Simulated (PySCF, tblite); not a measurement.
# C₄H₆O: changes of charge, electronic excitations, EPR parameters, part 3 of 4

tblite 0.8.0 and PySCF 2.14.0. Atoms count from 0.

## (16) Changes of charge: wB97X-D3(BJ)/ma-def2-TZVP

This step combines the energies above: geometries from PBE0-D3(BJ)/def2-SVP, zero-point and thermal terms from PBE0-D3(BJ)/def2-SVP.

What the job is given:

```
{"job": {"kind": "rx", "dirs": [1], "geom": {"xc": "PBE0", "basis": "def2-SVP", "d3": "d3bj", "grid": 1}, "hess": 1, "level": {"xc": "wB97X", "basis": "ma-def2-TZVP", "d3": "d3bj", "solvents": ["acetonitrile"]}}, "charge": 0, "multiplicity": 1}
C      1.359938    -0.008914     0.170070
C     -0.110160     0.296327     0.057316
C     -1.060778    -0.796794    -0.352839
C     -0.559000     1.509195     0.316276
O     -0.953546     2.582466     0.547819
H      1.947366     0.868445     0.474588
H      1.536808    -0.805353     0.912967
H      1.760030    -0.362306    -0.795592
H     -2.101687    -0.449037    -0.407958
H     -0.788027    -1.198486    -1.343632
H     -1.024058    -1.634182     0.364834
```

Output (the driver's rows laid out field by field):

```text
ionisation and electron attachment, wB97X-D3(BJ)/ma-def2-TZVP // PBE0-D3(BJ)/def2-SVP

row 1
  change                  oxidation
  charge                  1
  multiplicity            2
  vertical_ev             8.5445
  vertical_s2             0.758
  formula                 C4H6O
  smiles                  C[C](C)C#[O+]
  kept                    yes
  pieces                  1
  point_group             C1
  adiabatic_electronic_ev 8.3516
  adiabatic_ev            8.3099
  free_energy_ev          8.2599
  s2                      0.756
  bonds_moved             1 3 1.319 1.382; 3 4 1.167 1.133; 1 2 1.506 1.484; 0 1 1.506 1.484
  spin_on                 1 C 0.573; 4 O 0.243
  charge_moved            1 C 0.297; 4 O 0.257; 3 C 0.133
  vertical_back_ev        8.1082
  relaxation_parent_ev    0.2434
  relaxation_ion_ev       0.1929
  reorganisation_ev       0.4363
  solution                solvent acetonitrile, absolute_potential_v 5.8171, solvation_parent_kj -10.84, solvation_ion_kj -246.53
```

It took 15 min on 1 thread of Intel Xeon Platinum 8259CL at 2.50GHz, shared host; peak memory 0.8 GiB.

Energy taken up on oxidation, or given off on reduction (eV; adiabatic with zero-point energy):

| change | product | vertical | adiabatic | free energy | reorganisation | ⟨S²⟩ |
| --- | --- | --- | --- | --- | --- | --- |
| oxidation (multiplicity 2) | C[C](C)C#[O+] | 8.54 | 8.31 | 8.26 | 0.44 | 0.76 |

On oxidation to multiplicity 2 charge changes most on C1 (+0.30 e), O4 (+0.26 e), C3 (+0.13 e); the spin sits on C1 (0.57), O4 (0.24); the bond C1–C3 goes from 1.319 to 1.382 Å; the absolute potential is 5.82 V in acetonitrile.

## (17) Electronic excitations: TDDFT CAM-B3LYP/def2-SVPD

Settings changed since step 16:

```diff
@@ -1,2 +1,2 @@
-{"job": {"kind": "rx", "dirs": [1], "geom": {"xc": "PBE0", "basis": "def2-SVP", "d3": "d3bj", "grid": 1}, "hess": 1, "level": {"xc": "wB97X", "basis": "ma-def2-TZVP", "d3": "d3bj", "solvents": ["acetonitrile"]}}, "charge": 0, "multiplicity": 1}
+{"job": {"kind": "uv", "xc": "CAM-B3LYP", "basis": "def2-SVPD", "nstates": 6, "ntriplets": 0}, "charge": 0, "multiplicity": 1}
 C      1.359938    -0.008914     0.170070
```

With the program's defaults for keys left out, this is: TDDFT CAM-B3LYP/def2-SVPD, vertical, gas phase, core orbitals frozen in the response.

What it wrote:

```text
coarse grid: 9152 points
cycle   1  E = -230.8139065709  dE =  6.700e-01  |g| = 6.438e-01  |ddm| = 5.725e+00
cycle   2  E = -230.6755782831  dE =  1.383e-01  |g| = 1.114e+00  |ddm| = 1.674e+00
cycle   3  E = -230.8974301593  dE = -2.219e-01  |g| = 1.056e-01  |ddm| = 9.529e-01
cycle   4  E = -230.8996292761  dE = -2.199e-03  |g| = 4.941e-02  |ddm| = 2.120e-01
cycle   5  E = -230.9002407439  dE = -6.115e-04  |g| = 6.979e-03  |ddm| = 9.888e-02
cycle   6  E = -230.9002553016  dE = -1.456e-05  |g| = 1.923e-03  |ddm| = 1.912e-02
cycle   7  E = -230.9002569668  dE = -1.665e-06  |g| = 6.985e-04  |ddm| = 4.959e-03
final grid: 88272 points
cycle   8  E = -230.9518692878  dE = -2.183e-05  |g| = 3.118e-03  |ddm| = 9.483e-02
cycle   9  E = -230.9518677062  dE =  1.582e-06  |g| = 4.364e-03  |ddm| = 1.370e-02
cycle  10  E = -230.9518715905  dE = -3.884e-06  |g| = 7.601e-04  |ddm| = 4.928e-03
cycle  11  E = -230.9518717044  dE = -1.139e-07  |g| = 1.212e-04  |ddm| = 1.085e-03
cycle  12  E = -230.9518717078  dE = -3.369e-09  |g| = 5.389e-05  |ddm| = 4.058e-04
cycle  13  E = -230.9518717086  dE = -8.419e-10  |g| = 1.389e-05  |ddm| = 1.222e-04
converged SCF energy = -230.9518717086

Static polarisability (au): isotropic 52.851, principal 39.979 48.820 69.755

Singlet excitations
state   eV       nm        f      main configurations
  1   3.3877    366.0   0.00000   H->L 0.96
  2   5.5533    223.3   0.00007   H->L+1 0.91
  3   6.7688    183.2   0.01195   H->L+2 0.90
  4   7.0635    175.5   0.00000   H->L+3 0.94
  5   7.4290    166.9   0.20520   H->L+4 0.81, H-1->L 0.10
  6   7.6542    162.0   0.00953   H->L+5 0.93
```

Wall time 23 s (1 thread of Intel Xeon Platinum 8259CL at 2.50GHz, shared host); peak memory 0.71 GiB.

The orbitals next to the gap, with their largest atomic shares:

| orbital | eV | atoms |
| --- | --- | --- |
| HOMO−3 | -12.66 | C2 25 %, C0 25 %, H10 10 % |
| HOMO−2 | -12.49 | C0 22 %, C2 22 %, C1 14 % |
| HOMO−1 | -11.89 | C0 24 %, C2 24 %, C1 19 % |
| HOMO | -7.60 | C1 36 %, O4 22 %, C3 21 % |
| LUMO | 0.43 | C3 38 %, O4 31 %, C1 9 % |
| LUMO+1 | 1.06 | C3 23 %, C0 17 %, C2 17 % |
| LUMO+2 | 2.00 | C3 24 %, O4 24 %, H9 8 % |

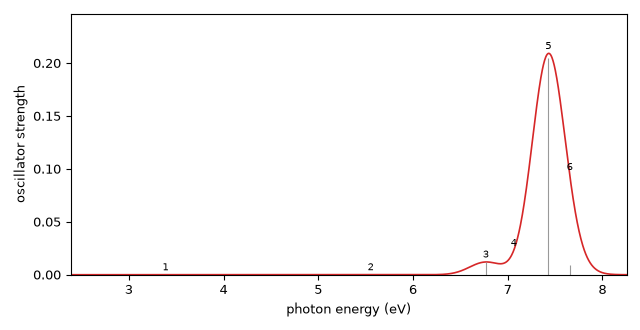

Absorption spectrum from the 6 singlet states computed; above the last one it falls off for lack of states. Lines are broadened to a width of 0.40 eV (Gaussian).

Further results of this job:

| property | computed |
| --- | --- |
| dipole moment (D) | 2.15 |
| polarisability (Å³) | 7.83 |
| HOMO–LUMO gap (eV) | 8.03 |
| −ε(HOMO) (eV) | 7.60 |

## (18) EPR parameters (C₄H₆O+ (doublet), C[C](C)C#[O+]): UKS B3LYP, pcH-1 on C H O

What the job is given:

```
{"job": {"kind": "epr", "basis": "pcH-1"}, "charge": 1, "multiplicity": 2}
C      1.371130    -0.061250     0.104716
C     -0.078641     0.251916     0.061971
C     -1.114587    -0.718114    -0.370492
C     -0.486332     1.511904     0.455834
O     -0.819589     2.545498     0.777191
H      2.012519     0.812745     0.274818
H      1.547173    -0.793333     0.916894
H      1.659870    -0.561978    -0.835017
H     -2.144389    -0.368657    -0.225518
H     -0.959390    -0.941964    -1.443245
H     -0.963558    -1.668721     0.170619
```

Level: UKS B3LYP, pcH-1 on C H O, non-relativistic, mean-field spin-orbit, GIAO.

What it wrote:

```text
UKS, coarse grid
  cycle   1  E = -230.82243168  |g| = 5.37e-01
  cycle   2  E = -230.18773053  |g| = 1.41e+00
  cycle   3  E = -230.93345359  |g| = 1.39e-01
  cycle   4  E = -230.94172950  |g| = 6.05e-02
  cycle   5  E = -230.94338402  |g| = 9.77e-03
  cycle   6  E = -230.94342311  |g| = 5.00e-03
  cycle   7  E = -230.94344101  |g| = 1.44e-03
  cycle   8  E = -230.94344438  |g| = 4.80e-04
UKS, final grid
  cycle   1  E = -230.94342243  |g| = 3.90e-04
  cycle   2  E = -230.94342245  |g| = 5.32e-04
  cycle   3  E = -230.94342257  |g| = 2.28e-04
  cycle   4  E = -230.94342259  |g| = 8.54e-05
  cycle   5  E = -230.94342261  |g| = 4.13e-05
  cycle   6  E = -230.94342261  |g| = 6.85e-06
E = -230.94342261 Eh   <S^2> = 0.7541 (exact 0.7500)
g shifts (ppm)      1          2          3
  rmc          -188       -188       -188
  gc             -4         36         27
  oz_so          34        703       1401
  total        -158        551       1241
hyperfine (MHz)  atom isotope    a_iso     a_fc   dipolar eigenvalues
    0   13C     -22.22     -22.22     -3.82     -1.71      5.53
    1   13C      52.57      52.57    -53.25    -51.47    104.72
    2   13C     -22.32     -22.32     -3.81     -1.69      5.50
    3   13C     -36.57     -36.57    -17.89     -2.78     20.67
    4   17O     -16.70     -16.70    -76.89     36.12     40.76
    5    1H       5.12       5.12     -3.59     -2.27      5.86
    6    1H     129.94     129.94     -5.08     -2.75      7.83
    7    1H      81.01      81.01     -4.81     -2.39      7.20
    8    1H       2.33       2.33     -3.45     -2.36      5.81
    9    1H     122.24     122.24     -5.05     -2.74      7.79
   10    1H      92.14      92.14     -4.92     -2.41      7.33
```

Wall time 50 s (1 thread of Intel Xeon Platinum 8259CL at 2.50GHz, shared host); peak memory 0.62 GiB.

Principal g values 2.00216, 2.00287, 2.00356; g(iso) = 2.00286, against 2.00232 for a free electron.

Mean a(iso) over the nuclei that a row names, and the largest dipolar term of the row (other rows stand at the frozen geometry):

| nuclei | isotope | a(iso) (MHz) | a(iso) (G, at g = 2.0023) | largest dipolar term (MHz) |
| --- | --- | --- | --- | --- |
| H5, H6, H7, H8, H9, H10 | 1H | 72.1 | 25.7 | 7.8 |
| C1 | 13C | 52.6 | 18.8 | 104.7 |
| C3 | 13C | -36.6 | -13.0 | 20.7 |
| C0, C2 | 13C | -22.3 | -7.9 | 5.5 |
| O4 | 17O | -16.7 | -6.0 | -76.9 |

Mulliken spin populations:

| atom | value (e) |
| --- | --- |
| C0 | -0.04 |
| C1 | 0.60 |
| C2 | -0.04 |
| C3 | 0.09 |
| O4 | 0.22 |
| H5 | 0.00 |
| H6 | 0.05 |
| H7 | 0.03 |
| H8 | 0.00 |
| H9 | 0.05 |
| H10 | 0.04 |

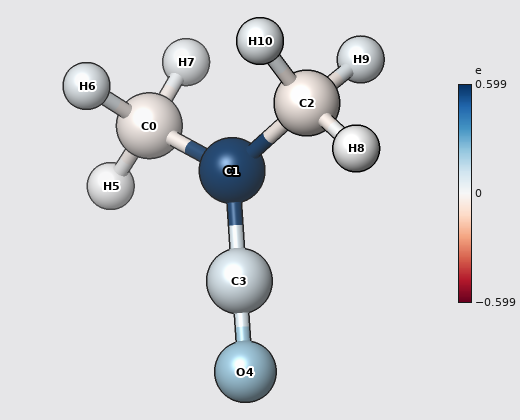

Mulliken spin populations, as colours on the atoms.

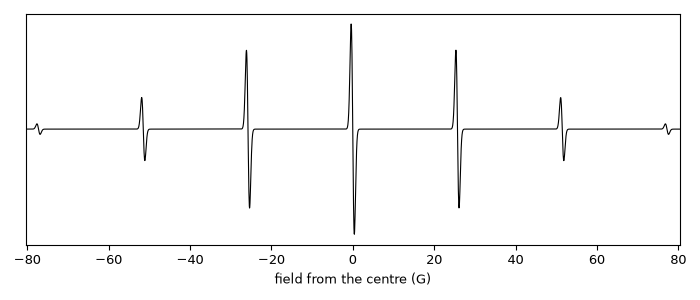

First-order isotropic spectrum (first derivative, main isotopes with spin only, couplings over 0.8 MHz, Gaussian width 0.4 G; couplings of the frozen geometry, rotation of groups not averaged beyond the rows shown).

## (19) Spectra of the species

What the job is given:

```
{"job": {"kind": "rx", "dirs": [1], "geom": {"xc": "PBE0", "basis": "def2-SVP", "d3": "d3bj", "grid": 1}, "hess": 1, "level": {"xc": "wB97X", "basis": "ma-def2-TZVP", "d3": "d3bj", "solvents": ["acetonitrile"]}, "spectra": true}, "charge": 0, "multiplicity": 1}
C      1.359938    -0.008914     0.170070
C     -0.110160     0.296327     0.057316
C     -1.060778    -0.796794    -0.352839
C     -0.559000     1.509195     0.316276
O     -0.953546     2.582466     0.547819
H      1.947366     0.868445     0.474588
H      1.536808    -0.805353     0.912967
H      1.760030    -0.362306    -0.795592
H     -2.101687    -0.449037    -0.407958
H     -0.788027    -1.198486    -1.343632
H     -1.024058    -1.634182     0.364834
```

What it wrote:

```text
uv CC(C)=C=O +0: TDDFT CAM-B3LYP/def2-SVPD, vertical, gas phase, core orbitals frozen in the response
epr C[C](C)C#[O+] +1: UKS B3LYP, pcH-1 on C H O, non-relativistic, mean-field spin-orbit, GIAO
```

Wall time 73 s (1 thread of Intel Xeon Platinum 8259CL at 2.50GHz, shared host); peak memory 0.62 GiB.

This step only lists the spectra that were run on the species above.

## (20) Single point (C4H6O): LDA/6-31+G*

Geometry: PBE0-D3(BJ)/def2-SVP.

Settings changed since step 19:

```diff
@@ -1,2 +1,2 @@
-{"job": {"kind": "rx", "dirs": [1], "geom": {"xc": "PBE0", "basis": "def2-SVP", "d3": "d3bj", "grid": 1}, "hess": 1, "level": {"xc": "wB97X", "basis": "ma-def2-TZVP", "d3": "d3bj", "solvents": ["acetonitrile"]}, "spectra": true}, "charge": 0, "multiplicity": 1}
+{"job": {"kind": "sp", "xc": "LDA", "basis": "6-31+G*", "grid": 2}, "charge": 0, "multiplicity": 1}
 C      1.359938    -0.008914     0.170070
```

What it wrote:

```text
coarse grid: 9152 points
cycle   1  E = -229.1385225670  dE =  5.252e-01  |g| = 7.500e-01  |ddm| = 4.353e+00
cycle   2  E = -228.6580618303  dE =  4.805e-01  |g| = 1.712e+00  |ddm| = 2.857e+00
cycle   3  E = -229.2250181720  dE = -5.670e-01  |g| = 4.072e-01  |ddm| = 1.749e+00
cycle   4  E = -229.2613829819  dE = -3.636e-02  |g| = 1.251e-01  |ddm| = 6.997e-01
cycle   5  E = -229.2648585444  dE = -3.476e-03  |g| = 4.366e-02  |ddm| = 2.164e-01
cycle   6  E = -229.2654035408  dE = -5.450e-04  |g| = 8.026e-03  |ddm| = 8.503e-02
cycle   7  E = -229.2654177685  dE = -1.423e-05  |g| = 2.557e-03  |ddm| = 1.109e-02
cycle   8  E = -229.2654195016  dE = -1.733e-06  |g| = 4.274e-04  |ddm| = 6.750e-03
final grid: 88272 points
cycle   9  E = -229.2266743918  dE = -1.539e-05  |g| = 4.166e-03  |ddm| = 7.407e-02
cycle  10  E = -229.2266627510  dE =  1.164e-05  |g| = 7.933e-03  |ddm| = 1.830e-02
cycle  11  E = -229.2266769252  dE = -1.417e-05  |g| = 3.050e-03  |ddm| = 1.331e-02
cycle  12  E = -229.2266790254  dE = -2.100e-06  |g| = 2.661e-04  |ddm| = 2.820e-03
cycle  13  E = -229.2266790422  dE = -1.680e-08  |g| = 1.212e-04  |ddm| = 5.532e-04
cycle  14  E = -229.2266790454  dE = -3.193e-09  |g| = 2.494e-05  |ddm| = 1.405e-04
converged SCF energy = -229.2266790454
```

It took 13 s on 1 thread of Intel Xeon Platinum 8259CL at 2.50GHz, shared host.

## (21) Single point (C4H6O+ (doublet)): LDA/6-31+G*

Geometry: PBE0-D3(BJ)/def2-SVP, that of another charge or spin state.

Settings changed since step 20:

```diff
@@ -1,2 +1,2 @@
-{"job": {"kind": "sp", "xc": "LDA", "basis": "6-31+G*", "grid": 2}, "charge": 0, "multiplicity": 1}
+{"job": {"kind": "sp", "xc": "LDA", "basis": "6-31+G*", "grid": 2}, "charge": 1, "multiplicity": 2}
 C      1.359938    -0.008914     0.170070
```

What it wrote:

```text
final grid: 88272 points
cycle   1  E = -228.8174836158  dE =  5.330e-02  |g| = 4.087e-01  |ddm| = 1.456e+00
cycle   2  E = -228.6985263470  dE =  1.190e-01  |g| = 6.067e-01  |ddm| = 2.005e+00
cycle   3  E = -228.8996643751  dE = -2.011e-01  |g| = 1.867e-01  |ddm| = 1.372e+00
cycle   4  E = -228.9129094307  dE = -1.325e-02  |g| = 6.157e-02  |ddm| = 1.774e-01
cycle   5  E = -228.9141994284  dE = -1.290e-03  |g| = 2.132e-02  |ddm| = 6.194e-02
cycle   6  E = -228.9144282785  dE = -2.289e-04  |g| = 4.062e-03  |ddm| = 2.909e-02
cycle   7  E = -228.9144358187  dE = -7.540e-06  |g| = 1.507e-03  |ddm| = 7.775e-03
cycle   8  E = -228.9144371727  dE = -1.354e-06  |g| = 3.662e-04  |ddm| = 3.709e-03
cycle   9  E = -228.9144372544  dE = -8.170e-08  |g| = 7.288e-05  |ddm| = 1.182e-03
cycle  10  E = -228.9144372586  dE = -4.186e-09  |g| = 2.718e-05  |ddm| = 2.513e-04
converged SCF energy = -228.9144372586
```

Run time: 12 s. Hardware: 1 thread of Intel Xeon Platinum 8259CL at 2.50GHz, shared host.

## (22) Single point (C₄H₆O): LDA/6-31+G*

Geometry: PBE0-D3(BJ)/def2-SVP, that of another charge or spin state.

What the job is given:

```
{"job": {"kind": "sp", "xc": "LDA", "basis": "6-31+G*", "grid": 2}, "charge": 0, "multiplicity": 1}
C      1.371130    -0.061250     0.104716
C     -0.078641     0.251916     0.061971
C     -1.114587    -0.718114    -0.370492
C     -0.486332     1.511904     0.455834
O     -0.819589     2.545498     0.777191
H      2.012519     0.812745     0.274818
H      1.547173    -0.793333     0.916894
H      1.659870    -0.561978    -0.835017
H     -2.144389    -0.368657    -0.225518
H     -0.959390    -0.941964    -1.443245
H     -0.963558    -1.668721     0.170619
```

What it wrote:

```text
coarse grid: 9152 points
cycle   1  E = -229.1242697914  dE =  5.693e-01  |g| = 7.642e-01  |ddm| = 4.103e+00
cycle   2  E = -228.6868985690  dE =  4.374e-01  |g| = 1.650e+00  |ddm| = 2.976e+00
cycle   3  E = -229.2308709687  dE = -5.440e-01  |g| = 3.236e-01  |ddm| = 1.867e+00
cycle   4  E = -229.2519601770  dE = -2.109e-02  |g| = 1.243e-01  |ddm| = 5.658e-01
cycle   5  E = -229.2552782929  dE = -3.318e-03  |g| = 4.585e-02  |ddm| = 2.056e-01
cycle   6  E = -229.2558906858  dE = -6.124e-04  |g| = 7.600e-03  |ddm| = 7.990e-02
cycle   7  E = -229.2559037751  dE = -1.309e-05  |g| = 2.280e-03  |ddm| = 1.082e-02
cycle   8  E = -229.2559052256  dE = -1.451e-06  |g| = 3.025e-04  |ddm| = 6.272e-03
final grid: 88272 points
cycle   9  E = -229.2170358037  dE = -1.612e-05  |g| = 4.616e-03  |ddm| = 9.798e-02
cycle  10  E = -229.2170175696  dE =  1.823e-05  |g| = 9.669e-03  |ddm| = 2.166e-02
cycle  11  E = -229.2170387519  dE = -2.118e-05  |g| = 3.355e-03  |ddm| = 1.544e-02
cycle  12  E = -229.2170413770  dE = -2.625e-06  |g| = 2.597e-04  |ddm| = 3.203e-03
cycle  13  E = -229.2170413921  dE = -1.516e-08  |g| = 1.558e-04  |ddm| = 6.073e-04
cycle  14  E = -229.2170413975  dE = -5.403e-09  |g| = 2.486e-05  |ddm| = 1.704e-04
converged SCF energy = -229.2170413975
```

Run time: 13 s. Hardware: 1 thread of Intel Xeon Platinum 8259CL at 2.50GHz, shared host.

## (23) Single point (C4H6O+ (doublet), C[C](C)C#[O+]): LDA/6-31+G*

Geometry: PBE0-D3(BJ)/def2-SVP.

Settings changed since step 22:

```diff
@@ -1,2 +1,2 @@
-{"job": {"kind": "sp", "xc": "LDA", "basis": "6-31+G*", "grid": 2}, "charge": 0, "multiplicity": 1}
+{"job": {"kind": "sp", "xc": "LDA", "basis": "6-31+G*", "grid": 2}, "charge": 1, "multiplicity": 2}
 C      1.371130    -0.061250     0.104716
```

What it wrote:

```text
final grid: 88272 points
cycle   1  E = -228.8247669128  dE =  5.165e-02  |g| = 4.104e-01  |ddm| = 1.431e+00
cycle   2  E = -228.6411293543  dE =  1.836e-01  |g| = 7.074e-01  |ddm| = 1.927e+00
cycle   3  E = -228.8808444459  dE = -2.397e-01  |g| = 3.031e-01  |ddm| = 1.333e+00
cycle   4  E = -228.9180221802  dE = -3.718e-02  |g| = 3.862e-02  |ddm| = 2.569e-01
cycle   5  E = -228.9182901438  dE = -2.680e-04  |g| = 2.654e-02  |ddm| = 7.205e-02
cycle   6  E = -228.9186701577  dE = -3.800e-04  |g| = 5.544e-03  |ddm| = 4.317e-02
cycle   7  E = -228.9186870002  dE = -1.684e-05  |g| = 1.039e-03  |ddm| = 8.660e-03
cycle   8  E = -228.9186875884  dE = -5.882e-07  |g| = 2.337e-04  |ddm| = 2.220e-03
cycle   9  E = -228.9186876323  dE = -4.391e-08  |g| = 6.089e-05  |ddm| = 8.097e-04
cycle  10  E = -228.9186876355  dE = -3.216e-09  |g| = 1.800e-05  |ddm| = 2.179e-04
converged SCF energy = -228.9186876355
```

It took 11 s on 1 thread of Intel Xeon Platinum 8259CL at 2.50GHz, shared host.

## (24) Single point (C4H6O): LDA/6-31+G* in N,N-dimethylformamide

Geometry: PBE0-D3(BJ)/def2-SVP.

What the job is given:

```
{"job": {"kind": "sp", "xc": "LDA", "basis": "6-31+G*", "grid": 2, "solvent": "N,N-dimethylformamide"}, "charge": 0, "multiplicity": 1}
C      1.359938    -0.008914     0.170070
C     -0.110160     0.296327     0.057316
C     -1.060778    -0.796794    -0.352839
C     -0.559000     1.509195     0.316276
O     -0.953546     2.582466     0.547819
H      1.947366     0.868445     0.474588
H      1.536808    -0.805353     0.912967
H      1.760030    -0.362306    -0.795592
H     -2.101687    -0.449037    -0.407958
H     -0.788027    -1.198486    -1.343632
H     -1.024058    -1.634182     0.364834
```

What it wrote:

```text
final grid: 88272 points
cycle   1  E = -229.2302628925  dE =  2.563e-04  |g| = 6.177e-02  |ddm| = 2.933e-01
cycle   2  E = -229.2229626538  dE =  7.300e-03  |g| = 1.976e-01  |ddm| = 2.592e-01
cycle   3  E = -229.2311162509  dE = -8.154e-03  |g| = 6.887e-03  |ddm| = 1.752e-01
cycle   4  E = -229.2311294278  dE = -1.318e-05  |g| = 2.614e-03  |ddm| = 1.934e-02
cycle   5  E = -229.2311305550  dE = -1.127e-06  |g| = 1.172e-03  |ddm| = 2.835e-03
cycle   6  E = -229.2311309265  dE = -3.715e-07  |g| = 1.075e-04  |ddm| = 2.131e-03
cycle   7  E = -229.2311309289  dE = -2.439e-09  |g| = 3.215e-05  |ddm| = 2.157e-04
converged SCF energy = -229.2311309289
```

It took 4.1 s on 1 thread of Intel Xeon Platinum 8259CL at 2.50GHz, shared host.

[end of part 3 of 4]
